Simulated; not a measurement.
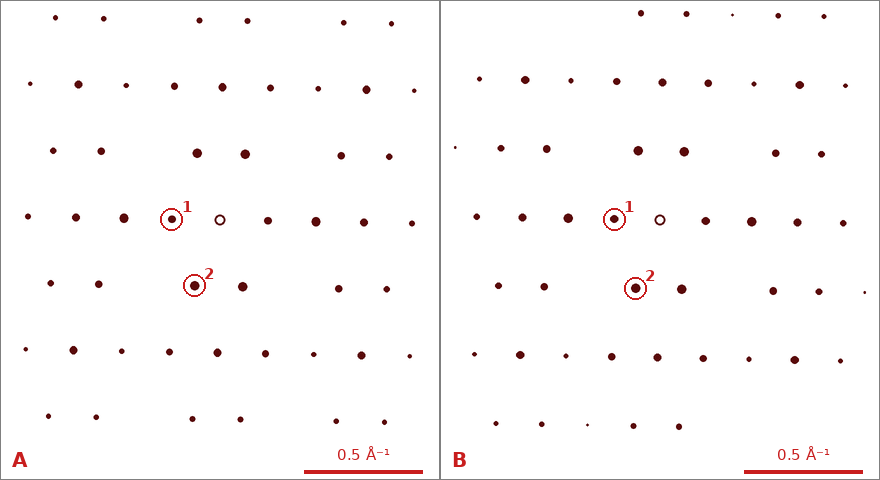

Kinematic electron diffraction patterns (120 kV, B = 0.5 Å², same scale) along [101] of the run's own cell, for the start and the end of one relaxation of Li3Se with DFT PBE, scalar-relativistic, plane waves, PAW. k mesh 12×12×8. The start is a generated model structure, and the relaxation ends in the nearest stationary point of its symmetry, not necessarily the ground state. Spot 1 is 0 -1 0 and spot 2 is 1 -1 -1 in both.

Start structure:

```
CELL_PARAMETERS angstrom
5.67065 0.00000 0.00000
-2.83532 4.91093 0.00000
0.00000 0.00000 4.55157
ATOMIC_POSITIONS crystal
Li 0.83300 0.66600 0.25000
Li 0.16700 0.83300 0.75000
Li 0.33400 0.16700 0.25000
Li 0.16700 0.33400 0.75000
Li 0.83300 0.16700 0.25000
Li 0.66600 0.83300 0.75000
Se 0.33333 0.66667 0.25000
Se 0.66667 0.33333 0.75000
```

**Which pattern belongs to the start structure, and which to the relaxed one?**

A is the start: its cell gives d(1) = 4.911 Å, d(2) = 3.338 Å and an angle of 70.1°. B is the relaxed structure, with d(1) = 5.148 Å (+4.8 %), d(2) = 3.251 Å (-2.6 %) and 71.6°.

**What did the relaxation do to the structure and the energy?**

The volume changed by +1.3 % to 16.04 Å³ an atom; with the mean shift removed, the atoms moved by up to 0.07 Å relative to the cell; the space group stayed P6_3/mmc (No. 194); the free energy fell by 25 meV an atom. Relaxed cell: a = 5.945 Å, b = 5.945 Å, c = 4.194 Å, α = 90.00°, β = 90.00°, γ = 120.00°.

Run time: the PBE cell relaxation behind this (8 atoms in its input) needed 1.7 min of wall time on one thread of AMD EPYC 7B13 (Zen 3), with a peak memory of 0.63 GiB. Launch command: `dft run input.yaml --threads 1 --pin off --max-ram 2560MiB --backend cpu --events-out ev --progress --plain --runs-dir out`. The host was shared with other jobs. The program was a development build.
